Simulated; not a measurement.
**SiAsH₃F₄: geometry relaxation (part 1 of 2)**

The run: geometry relaxation of SiAsH₃F₄. Method and program: RKS PBE-D4/def2-SVP.

The input holds or restrains some coordinates. It belongs to a series of runs on one base structure; here: pulled along the bonds that form and break, towards end A. Figures and captions count atoms from 1; the log counts them from 0 in places.

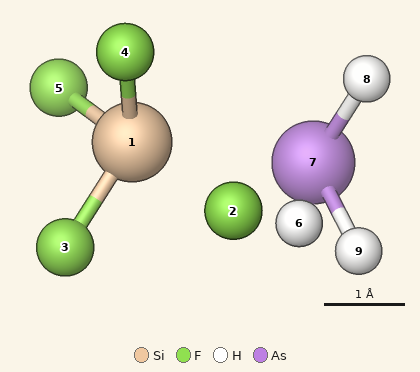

Figure 1. The input geometry (ball-and-stick view, seen at a tilt; atoms are numbered from 1 in the order of the input). Bond lengths as drawn: As–H 1.51 to 1.58 Å and F–Si 1.58 to 1.61 Å.

**Input**
```yaml
crystal:
  periodic: [false, false, false]
  atoms:
    - { symbol: Si, position_ang: [-1.0072, -0.4303, 0.0259] }
    - { symbol: F, position_ang: [0.8052, -1.1411, 0.5008] }
    - { symbol: F, position_ang: [-1.0639, -1.7029, -0.9148] }
    - { symbol: F, position_ang: [-1.3071, -0.628, 1.5665] }
    - { symbol: F, position_ang: [-2.398, 0.25, -0.408] }
    - { symbol: H, position_ang: [1.3569, -0.2294, -0.0509] }
    - { symbol: As, position_ang: [0.685, 1.5168, -0.7074] }
    - { symbol: H, position_ang: [1.0009, 1.8225, 0.7374] }
    - { symbol: H, position_ang: [1.9283, 0.5423, -0.7495] }
basis:
  gaussian: { orbitals: def2-SVP }
hamiltonian:
  xc: pbe
  dispersion: d4
relax:
  f_tol: 0.15
  max_steps: 25
  restrain:
    - { distance: [0, 6], at: 3.6, k: 30.0 }
    - { distance: [5, 1], at: 2.18, k: 30.0 }
    - { distance: [0, 1], at: 1.68, k: 30.0 }
    - { distance: [5, 6], at: 1.5, k: 30.0 }
```

Launch command:
```bash
dft run input.yaml --threads 4 --pin off --max-ram 5120MiB --backend cpu --events-out ev --progress --plain --runs-dir out
```

**What the program printed**
```
The last accepted step is kept in [file] (removed where the run ends without a failure and the disk answers)
Engine: dft, aarch64-unknown-linux-gnu
Functional definition: PBE
  parameter kappa = 0.804
  parameter beta = 0.06672455060314922
  exchange = pbe_x(kappa = kappa, mu = beta*pi^2/3)
  correlation = pbe_c(beta = beta)
1325 factors; their error is unknown
mean field evaluation 1: about -79591.7954 eV, gradient 6.0e1 eV
mean field evaluation 2: about -79574.0735 eV, gradient 1.2e2 eV
mean field evaluation 4: about -79596.9624 eV, gradient 8.1e0 eV
mean field evaluation 8: about -79597.0849 eV, gradient 1.1e-1 eV
mean field evaluation 16: about -79596.9825 eV, gradient 4.7e-4 eV
mean field -79596.98251806 eV, -2925.1351547661 hartree, gradient 2.8e-5 eV, S^2 0.000000; 0 other end points of the search recorded, 0 dependent functions left out
the calculation of the forces begins
reference -79596.98254800 eV, -2925.1351558664 hartree; 43, 43 occupied and 78, 78 virtual orbitals, 1325 factors
relax step   1: F+E_penalty+E_count = -79597.19790779 eV  Δ(F+E_penalty+E_count) = +0.000e0 eV  max|allowed force component| = 1.875e0 eV/Å  E_restraint = 32.12148892 eV  max|allowed force component, restraints' pulls added| = 3.322e1 eV/Å  Δτ_max = 0.0000 Å  (29 SCF iters, accepted)
  distance Si 0 - As 6 = 2.6819 Å
  distance H 5 - F 1 = 1.2000 Å
  distance Si 0 - F 1 = 2.0039 Å
  distance H 5 - As 6 = 1.9828 Å
these checks for a lower state are left out or cut short: starts, cluster_reference, orbital_swaps, neighbouring_geometries, increment
1325 factors; their error is unknown
mean field -79596.06769971 eV, -2925.1015358120 hartree, gradient 1.6e-5 eV, S^2 0.000000; 0 other end points of the search recorded, 0 dependent functions left out
[... from here on the field's lines of each further geometry are left out, up to the last ...]
relax step   2: F+E_penalty+E_count = -79596.28650072 eV  Δ(F+E_penalty+E_count) = +9.114e-1 eV  max|allowed force component| = 2.812e0 eV/Å  E_restraint = 15.79458630 eV  max|allowed force component, restraints' pulls added| = 2.346e1 eV/Å  Δτ_max = 0.1947 Å  (34 SCF iters, accepted)
relax step   3: F+E_penalty+E_count = -79595.73543802 eV  Δ(F+E_penalty+E_count) = +5.511e-1 eV  max|allowed force component| = 2.948e0 eV/Å  E_restraint = 5.60040758 eV  max|allowed force component, restraints' pulls added| = 1.201e1 eV/Å  Δτ_max = 0.1949 Å  (34 SCF iters, accepted)
relax step   4: F+E_penalty+E_count = -79595.93115736 eV  Δ(F+E_penalty+E_count) = -1.957e-1 eV  max|allowed force component| = 2.183e0 eV/Å  E_restraint = 0.37701310 eV  max|allowed force component, restraints' pulls added| = 2.183e0 eV/Å  Δτ_max = 0.1982 Å  (33 SCF iters, accepted)
relax step   5: F+E_penalty+E_count = -79596.71827035 eV  Δ(F+E_penalty+E_count) = -7.871e-1 eV  max|allowed force component| = 1.287e0 eV/Å  E_restraint = 0.05505597 eV  max|allowed force component, restraints' pulls added| = 1.611e0 eV/Å  Δτ_max = 0.1966 Å  (34 SCF iters, accepted)
relax step   6: F+E_penalty+E_count = -79597.43744906 eV  Δ(F+E_penalty+E_count) = -7.192e-1 eV  max|allowed force component| = 1.401e0 eV/Å  E_restraint = 0.03739956 eV  max|allowed force component, restraints' pulls added| = 2.050e0 eV/Å  Δτ_max = 0.1950 Å  (33 SCF iters, accepted)
relax step   7: F+E_penalty+E_count = -79598.09385686 eV  Δ(F+E_penalty+E_count) = -6.564e-1 eV  max|allowed force component| = 1.080e0 eV/Å  E_restraint = 0.03193501 eV  max|allowed force component, restraints' pulls added| = 1.709e0 eV/Å  Δτ_max = 0.1936 Å  (29 SCF iters, accepted)
relax step   8: F+E_penalty+E_count = -79598.60652824 eV  Δ(F+E_penalty+E_count) = -5.127e-1 eV  max|allowed force component| = 8.660e-1 eV/Å  E_restraint = 0.03519925 eV  max|allowed force component, restraints' pulls added| = 1.400e0 eV/Å  Δτ_max = 0.2000 Å  (33 SCF iters, accepted)
relax step   9: F+E_penalty+E_count = -79598.88554068 eV  Δ(F+E_penalty+E_count) = -2.790e-1 eV  max|allowed force component| = 9.562e-1 eV/Å  E_restraint = 0.02720739 eV  max|allowed force component, restraints' pulls added| = 8.916e-1 eV/Å  Δτ_max = 0.1998 Å  (27 SCF iters, accepted)
relax step  10: F+E_penalty+E_count = -79599.03314308 eV  Δ(F+E_penalty+E_count) = -1.476e-1 eV  max|allowed force component| = 1.227e0 eV/Å  E_restraint = 0.02607444 eV  max|allowed force component, restraints' pulls added| = 7.757e-1 eV/Å  Δτ_max = 0.1998 Å  (29 SCF iters, accepted)
relax step  11: F+E_penalty+E_count = -79599.15359365 eV  Δ(F+E_penalty+E_count) = -1.205e-1 eV  max|allowed force component| = 1.274e0 eV/Å  E_restraint = 0.02626807 eV  max|allowed force component, restraints' pulls added| = 3.001e-1 eV/Å  Δτ_max = 0.1991 Å  (30 SCF iters, accepted)
relax step  12: F+E_penalty+E_count = -79599.19647422 eV  Δ(F+E_penalty+E_count) = -4.288e-2 eV  max|allowed force component| = 1.216e0 eV/Å  E_restraint = 0.02962289 eV  max|allowed force component, restraints' pulls added| = 1.175e-1 eV/Å  Δτ_max = 0.2000 Å  (32 SCF iters, accepted)
relax step  13: F+E_penalty+E_count = -79599.21483750 eV  Δ(F+E_penalty+E_count) = -1.836e-2 eV  max|allowed force component| = 1.325e0 eV/Å  E_restraint = 0.05377893 eV  max|allowed force component, restraints' pulls added| = 1.228e0 eV/Å  Δτ_max = 0.1967 Å  (32 SCF iters, rejected (line search))
relax step  14: F+E_penalty+E_count = -79599.21289330 eV  Δ(F+E_penalty+E_count) = -1.642e-2 eV  max|allowed force component| = 1.227e0 eV/Å  E_restraint = 0.03059024 eV  max|allowed force component, restraints' pulls added| = 1.212e-1 eV/Å  Δτ_max = 0.0981 Å  (29 SCF iters, accepted)
relax step  15: F+E_penalty+E_count = -79599.22221449 eV  Δ(F+E_penalty+E_count) = -9.321e-3 eV  max|allowed force component| = 1.201e0 eV/Å  E_restraint = 0.03321545 eV  max|allowed force component, restraints' pulls added| = 3.570e-1 eV/Å  Δτ_max = 0.0965 Å  (29 SCF iters, accepted)
relax step  16: F+E_penalty+E_count = -79599.24687236 eV  Δ(F+E_penalty+E_count) = -2.466e-2 eV  max|allowed force component| = 1.191e0 eV/Å  E_restraint = 0.02886004 eV  max|allowed force component, restraints' pulls added| = 1.229e-1 eV/Å  Δτ_max = 0.1500 Å  (27 SCF iters, accepted)
relax step  17: F+E_penalty+E_count = -79599.26060346 eV  Δ(F+E_penalty+E_count) = -1.373e-2 eV  max|allowed force component| = 1.236e0 eV/Å  E_restraint = 0.03936368 eV  max|allowed force component, restraints' pulls added| = 6.966e-1 eV/Å  Δτ_max = 0.1951 Å  (32 SCF iters, accepted)
relax step  18: F+E_penalty+E_count = -79599.27306842 eV  Δ(F+E_penalty+E_count) = -1.246e-2 eV  max|allowed force component| = 1.144e0 eV/Å  E_restraint = 0.03095652 eV  max|allowed force component, restraints' pulls added| = 3.763e-1 eV/Å  Δτ_max = 0.1092 Å  (26 SCF iters, accepted)
relax step  19: F+E_penalty+E_count = -79599.28681982 eV  Δ(F+E_penalty+E_count) = -1.375e-2 eV  max|allowed force component| = 1.131e0 eV/Å  E_restraint = 0.02544797 eV  max|allowed force component, restraints' pulls added| = 1.630e-1 eV/Å  Δτ_max = 0.2000 Å  (27 SCF iters, accepted)
the calculation of the forces begins
reference -79599.08927650 eV, -2925.2125767107 hartree; 43, 43 occupied and 78, 78 virtual orbitals, 1325 factors
relax step  20: F+E_penalty+E_count = -79599.29187856 eV  Δ(F+E_penalty+E_count) = -5.059e-3 eV  max|allowed force component| = 1.101e0 eV/Å  E_restraint = 0.02655815 eV  max|allowed force component, restraints' pulls added| = 6.058e-2 eV/Å  Δτ_max = 0.0938 Å  (25 SCF iters, accepted)
  distance Si 0 - As 6 = 3.6045 Å
  distance H 5 - F 1 = 2.1868 Å
  distance Si 0 - F 1 = 1.6416 Å
  distance H 5 - As 6 = 1.5151 Å
1325 factors; their error is unknown
mean field evaluation 160: about -79599.1888 eV, gradient 1.3e-1 eV
```

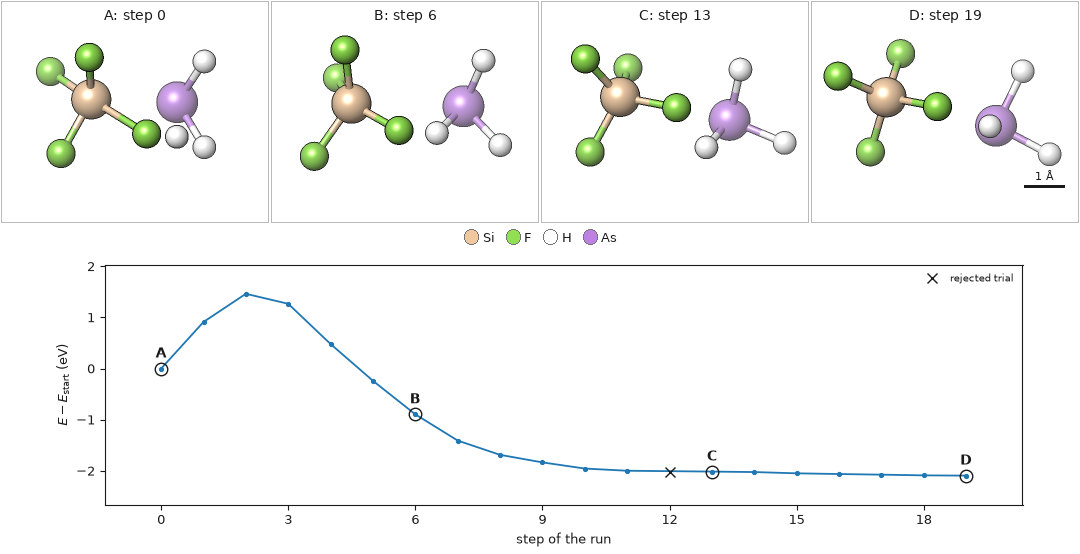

Figure 2. Frames of the restrained relaxation (ball-and-stick view, seen at a tilt) above the curves, on which the letters mark them (the first geometry is step 0 here and step 1 in the log).

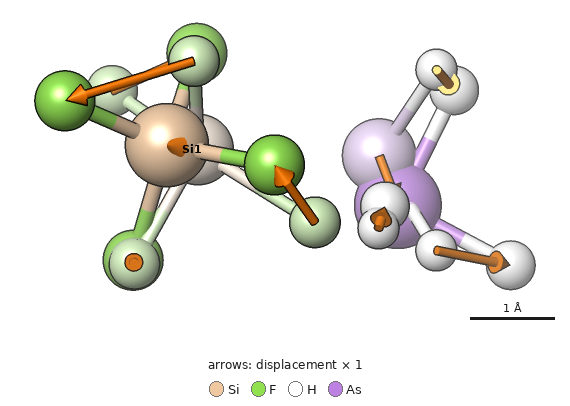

Figure 3. Start (faint) and end (solid) with the displacements as orange arrows, at true length (ball-and-stick view, seen at a tilt). The two geometries are laid on each other by the best rigid fit. After 19 geometry steps the energy has fallen by 2.094 eV. Largest force component: 1.9 eV/Å at the start, 1.1 eV/Å at the end. The line search rejected the trial step at point 12 (counted from 0) and went back. The atom that moves furthest after the best rigid fit is F4 (1.66 Å). Largest moves by element: F 1.66 Å, H 1.17 Å, Si 0.74 Å, As 0.64 Å. Among the contacts that change: H6–As7 1.983 → 1.515 Å, Si1–F2 2.004 → 1.642 Å, As7–H9 1.580 → 1.540 Å, As7–H8 1.510 → 1.537 Å. New bonds form: H6–As7 (1.98 → 1.52 Å). Among the angles that change: F2–Si1–F5 175.1° → 109.8°, F2–Si1–F3 83.6° → 109.6°, F2–Si1–F4 84.0° → 108.5°. (Atoms are counted from 1 in the order of the input.)

```
mean field -79599.08924383 eV, -2925.2125755101 hartree, gradient 7.2e-5 eV, S^2 0.000000; 1 other end points of the search recorded, 0 dependent functions left out
the calculation of the forces begins
reference -79599.08927650 eV, -2925.2125767107 hartree; 43, 43 occupied and 78, 78 virtual orbitals, 1325 factors
Total energy: -79599.29191123 eV, -2925.2200233998 hartree
Atom 0 at    -1.256515    -0.978181     0.462497 Å, force     0.864788    -0.360887     0.543124 eV/Å
Atom 1 at     0.188952    -1.325029     1.158980 Å, force    -1.101225     0.096526    -0.351677 eV/Å
Atom 2 at    -1.234998    -1.426935    -1.073456 Å, force     0.009072     0.002806    -0.004692 eV/Å
Atom 3 at    -2.402450    -1.786205     1.239944 Å, force     0.021807     0.014143    -0.015002 eV/Å
Atom 4 at    -1.552994     0.593151     0.582927 Å, force     0.008793     0.012712     0.012420 eV/Å
Atom 5 at     1.267871     0.104331    -0.095985 Å, force     0.148027    -0.222217     0.176404 eV/Å
Atom 6 at     1.120911     1.258686    -1.066204 Å, force     0.038352     0.423924    -0.354110 eV/Å
Atom 7 at     1.227093     2.265284     0.090717 Å, force     0.006262     0.032034    -0.002051 eV/Å
Atom 8 at     2.642230     1.294799    -1.299419 Å, force     0.004123     0.000959    -0.004416 eV/Å
Dipole moment:     0.024420    -0.009349     0.058273 e Å
```

**Trajectory as extended XYZ (Å, eV, eV/Å), 20 frames, from step=1 to step=20**
```
9
Properties=species:S:1:pos:R:3:forces:R:3 step=1 energy=-79597.19791
Si   -1.0072   -0.4303    0.0259    1.7951   1.2751  -0.5055
F     0.8052   -1.1411    0.5008    1.0576   1.5407  -0.8864
F    -1.0639   -1.7029   -0.9148   -0.0172  -1.2812  -0.9817
F    -1.3071   -0.6280    1.5665   -0.2415  -0.1896   1.6195
F    -2.3980    0.2500   -0.4080   -0.6164   0.8825  -0.3965
H     1.3569   -0.2294   -0.0509   -0.9131  -1.8747   1.0409
As    0.6850    1.5168   -0.7074   -1.2064  -0.3801  -0.4283
H     1.0009    1.8225    0.7374    0.0516   0.1394   0.5335
H     1.9283    0.5423   -0.7495    0.0903  -0.1121   0.0044
9
Properties=species:S:1:pos:R:3:forces:R:3 step=2 energy=-79596.28650
Si   -1.0544   -0.5431    0.0720    2.8122   1.4959  -0.6548
F     0.6940   -1.2017    0.5358   -0.0100   1.5588  -0.8659
F    -1.0730   -1.7454   -0.9294   -0.5315  -1.7414  -1.5449
F    -1.3223   -0.6475    1.6072   -0.9422  -0.0833   2.3227
F    -2.3949    0.2482   -0.4064    0.1783   0.3619  -0.0802
H     1.3687   -0.0543   -0.1353   -0.8940  -1.1559   0.5467
As    0.8359    1.5818   -0.7376   -2.1920   0.2147  -0.2548
H     1.0042    1.8251    0.7451    0.2443   0.1491   0.4417
H     1.9420    0.5369   -0.7515    1.3348  -0.7997   0.0896
9
Properties=species:S:1:pos:R:3:forces:R:3 step=3 energy=-79595.73544
Si   -1.0826   -0.6495    0.1172    2.8765   1.5698  -0.6802
F     0.5721   -1.2829    0.5762   -0.5395   1.4138  -0.8245
F    -1.0839   -1.7758   -0.9517   -0.9342  -2.0437  -2.1275
F    -1.3400   -0.6517    1.6447   -1.5764   0.1467   2.9484
F    -2.3783    0.2465   -0.4032    1.0304  -0.2332   0.2599
H     1.4066    0.1183   -0.2176   -1.3674  -1.4655   0.8438
As    0.9306    1.6395   -0.7616   -2.3534   0.9346  -0.2178
H     1.0085    1.8270    0.7482    0.3531   0.1470   0.2254
H     1.9670    0.5285   -0.7522    2.5110  -0.4695  -0.4274
```

The PBE-D4/def2-SVP relaxation behind this (9 atoms in its input) took 43 s on 4 threads of Arm Neoverse N1, with a peak memory of 0.18 GiB. The host was shared, and the program was a development build.
